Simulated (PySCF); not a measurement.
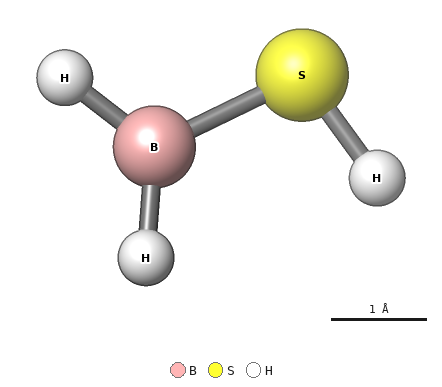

**Figure 1.** The input geometry (ball-and-stick view, seen at a tilt).

Frequency calculation of BH3S

The run: frequency calculation of BH3S. Method and program: RKS PBE0-D4/def2-TZVP, density fitting (PySCF 2.14.0).

The geometry comes from this level: PBE0-D4/def2-TZVP.

### What the program printed
```
Vibrations: 661.21 667.35 830.95 943.52 965.89 1197.14 2610.97 2696.61 2719.17 cm⁻¹, zero-point energy 0.824049 eV
Total energy -11556.552777 eV, <S^2> 0.0000
```

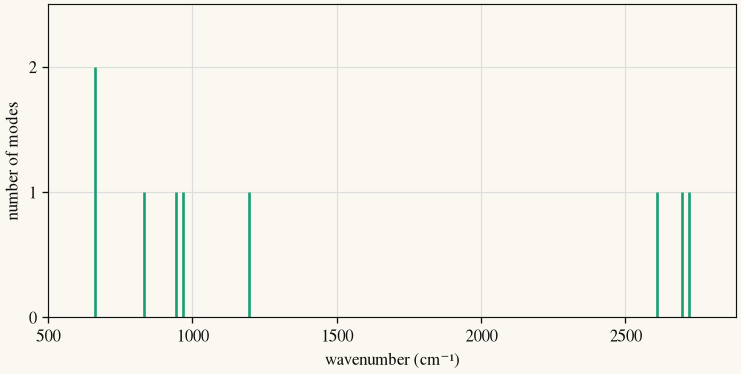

**Figure 2.** Harmonic vibrational wavenumbers from the force constants; neighbouring modes closer than 9 cm⁻¹ are counted in one stick. 9 modes from 661 to 2719 cm⁻¹, none imaginary.

This output came from the following input.

### Input file
```python
import json, numpy as np
from pyscf import gto, scf, dft, mp, cc
EV, BOHR = 27.211386245988, 0.529177210903
mol = gto.M(atom="""
B 0.283096 0.071088 -0.857405
S 1.122900 1.435018 -0.116920
H -0.862085 0.144391 -1.173564
H 0.933336 -0.915092 -1.014756
H 0.115770 2.325313 -0.100347
""", basis="def2-tzvp", charge=0, spin=0, max_memory=8670, verbose=0)
def mean_field(mol, dm=None):
    mf = dft.RKS(mol, xc="pbe0").density_fit()
    mf.conv_tol = 1e-9; mf.grids.level = 4
    mf.kernel(dm0=dm)
    if not mf.converged: mf = mf.newton().run(mf.mo_coeff, mf.mo_occ)
    assert mf.converged
    return mf
def d4(mol):
    from pyscf.dispersion.dftd4 import DFTD4Dispersion
    real = gto.M(atom=[(mol.atom_pure_symbol(i), mol.atom_coord(i)) for i in range(5)], unit='B', charge=mol.charge, spin=None, basis='def2-svp', verbose=0)
    r = DFTD4Dispersion(real, xc="pbe0", atm=True).get_dispersion(grad=True); return r["energy"], r["gradient"]
def energy_and_gradient(mol, dm=None):
    mf = mean_field(mol, dm); e, g = d4(mol)
    return mf, (mf.e_tot + e) * EV, (mf.nuc_grad_method().kernel()[:5] + g) * EV / BOHR
out = {}
from pyscf.hessian import thermo
mf = mean_field(mol); n = mol.natm; h = mf.Hessian().kernel(); x0 = mol.atom_coords()
for i in range(n):
    for a in range(3):
        g = []
        for s in (1, -1):
            x = x0.copy(); x[i, a] += s * 0.005; g.append(d4(mol.set_geom_(x, unit='B', inplace=False))[1])
        h[i, :, a, :] += (g[0] - g[1]) / 0.01
for i in range(n): h[i, i] -= h[i].sum(0)  # translational sum rule: the analytic Hessian lacks the grid's response
w = thermo.harmonic_analysis(mol, h, imaginary_freq=False)['freq_wavenumber']; r = w[w > 0] * 1.239842e-4; T = [298.15, 498.15, 698.15, 898.15]
print("Vibrations: " + " ".join(f"{a:.2f}" for a in w) + f" cm⁻¹, zero-point energy {r.sum() / 2:.6f} eV")
A = [r.sum() / 2 + 8.617333e-5 * t * np.log(1 - np.exp(-r / 8.617333e-5 / t)).sum() for t in T]
out.update(energy=(mf.e_tot + d4(mol)[0]) * EV, converged=True, hessian=(h.transpose(0, 2, 1, 3).reshape(3 * n, -1) * EV / BOHR**2).round(5).tolist(), temperatures=T, free_energy=A)
out['s2'] = mf.spin_square()[0]; out['nelec'] = mol.nelec
print(f"Total energy {out['energy']:.6f} eV, <S^2> {out['s2']:.4f}")
json.dump(out, open("out.json", "w"), default=float)
```

Launched with:
```bash
OMP_NUM_THREADS=4 python run.py
```

### Key numbers

- outcome: converged
- total energy: −11556.5528 eV
- hardware: 4 threads of Intel Xeon, 31 GiB of memory available, shared host
- wall time: 16 s (CPU time 54 s)
- peak memory: 1.2 GiB
